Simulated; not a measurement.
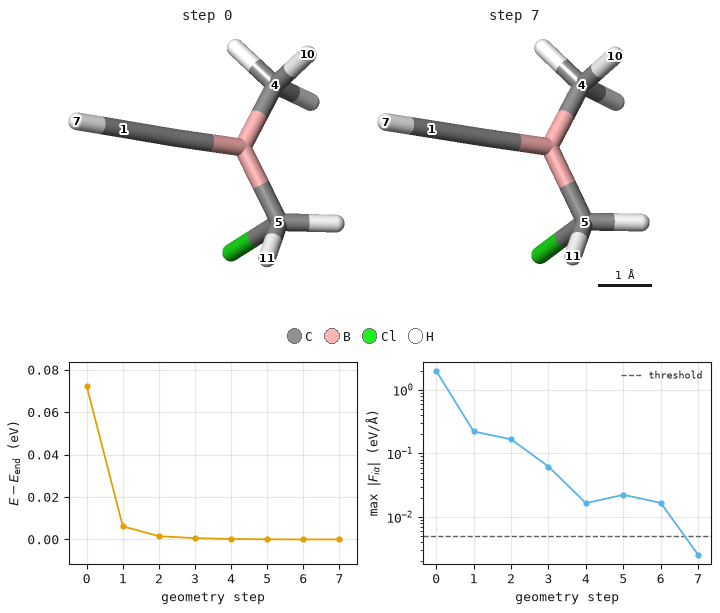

First and last geometry of a relaxation of C$_{4}$H$_{6}$BCl, with the history of the run. A stick model, seen from a free direction.

The start comes from PBE-D4/def2-SVP.

The calculation used RKS PBE0-D4/def2-TZVP. Set-up: force threshold 0.005 eV/Å; at most 150 steps.

Q: Read the history and describe the run.

A: It converged. The atom that moves furthest after the best rigid fit is the Cl atom (0.061 Å). By element the largest moves are Cl 0.061 Å, H 0.047 Å, C 0.030 Å, B 0.011 Å. Some distances before and after: C–Cl 1.833 → 1.804 Å, C–C 1.231 → 1.208 Å, C–H 1.105 → 1.087 Å, C–H 1.082 → 1.066 Å. Bond angles that change, for instance: B–C–Cl 93.5° → 97.1°. The energy falls by 0.072 eV in 7 geometry steps. The largest force component goes from 2 to 0.0025 eV/Å. Cost: 39 s on 4 threads of Arm Neoverse V1, on a shared host.

```csv
step,"E − E(0), eV","largest force component, eV/Å"
0,0.0000,1.9863
1,-0.0661,0.2215
2,-0.0707,0.1671
3,-0.0716,0.0622
4,-0.0720,0.0165
5,-0.0722,0.0223
6,-0.0723,0.0167
7,-0.0723,0.0025
```
